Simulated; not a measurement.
# Run report: C2H5FGaNO, single-point calculation

The run: single-point calculation of C2H5FGaNO, SMILES NC(F)=[C](O)[GaH2]. Method and program: RKS PBE0-d3bj/def2-mTZVPP.

The geometry comes from this level: PBE0-D4/def2-TZVP.

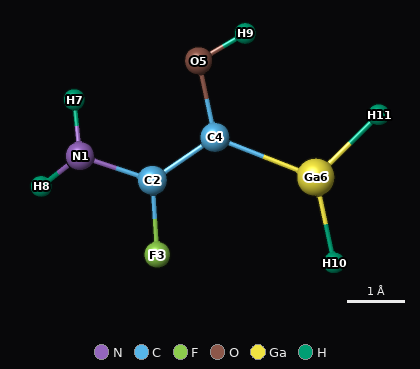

**Figure 1.** The structure (ball-and-stick view, seen on its broad side; atoms are numbered from 1 in the order of the input). Sticks mark near contacts.

**Input**
```yaml
crystal:
  periodic: [false, false, false]
  atoms:
    - {symbol: N, position_ang: [0.269337, 1.890949, -0.922290]}
    - {symbol: C, position_ang: [-0.346377, 0.742195, -0.535978]}
    - {symbol: F, position_ang: [-1.602199, 0.665113, -0.975872]}
    - {symbol: C, position_ang: [0.174014, -0.222658, 0.247581]}
    - {symbol: O, position_ang: [1.506091, 0.018983, 0.586865]}
    - {symbol: Ga, position_ang: [-0.808283, -1.766394, 0.842824]}
    - {symbol: H, position_ang: [1.263533, 1.895567, -0.755498]}
    - {symbol: H, position_ang: [-0.024761, 2.278443, -1.804299]}
    - {symbol: H, position_ang: [1.824158, -0.717078, 1.112352]}
    - {symbol: H, position_ang: [-2.303305, -2.023099, 0.489637]}
    - {symbol: H, position_ang: [0.047773, -2.762010, 1.714690]}
basis:
  gaussian: {orbitals: def2-mTZVPP, fitting: {mean_field: cc-pVTZ-jkfit}}
hamiltonian: {xc: {name: PBE0}, dispersion: d3bj}
charge: 1
output: {forces: true}
```

Run on 4 threads of Intel Xeon @ 2.60GHz, 23 GiB of memory available, shared host.

Launched with:
```bash
dft run in.yaml --threads 4 --pin off --events-out ev --progress --plain --max-ram 10444MiB
```

**Output**
```
Error: YAML parse error: error: line 18 column 1: unknown field `charge`, expected one of crystal, accuracy, basis, kpoints, hamiltonian, magnetization, projection, total_charge, correlation, batch, efield, external_charges, scf, relax, neb, saddle, md, ramp, phonons, dielectric, real_time, elastic, magnetic_configurations, gw, evaluate, workflow, output, checkpoint, execution
  --> <input>:18:1
   |
16 |   gaussian: {orbitals: def2-mTZVPP, fitting: {mean_field: cc-pVTZ…
17 | hamiltonian: {xc: {name: PBE0}, dispersion: d3bj}
18 | charge: 1
   | ^ unknown field `charge`, expected one of crystal, accuracy, basis, kpoints, hamiltonian, magnetization, projection, total_charge, correlation, batch, efield, external_charges, scf, relax, neb, saddle, md, ramp, phonons, dielectric, real_time, elastic, magnetic_configurations, gw, evaluate, workflow, output, checkpoint, execution
19 | output: {forces: true}
   |
```

**What the run reported**

| quantity | value |
| --- | --- |
| outcome | refused by the program |

**Diagnosis**

This input holds a deliberate fault: key. The program refused the input: “YAML parse error: error: line 18 column 1: unknown field `charge`, expected one of crystal, accuracy, basis, kpoints, hamiltonian, magnetization, projection, total_charge, correlation, batch, efield, external_charges, scf, relax, neb, saddle, md, ramp, phonons, dielectric, real_time, elastic, magnetic_configurations, …”

Timing: the run behind this (11 atoms in its input) lasted 0.05 s of wall time on 4 threads of Intel Xeon at 2.6 GHz. The machine was shared with other jobs. The program was a development build.
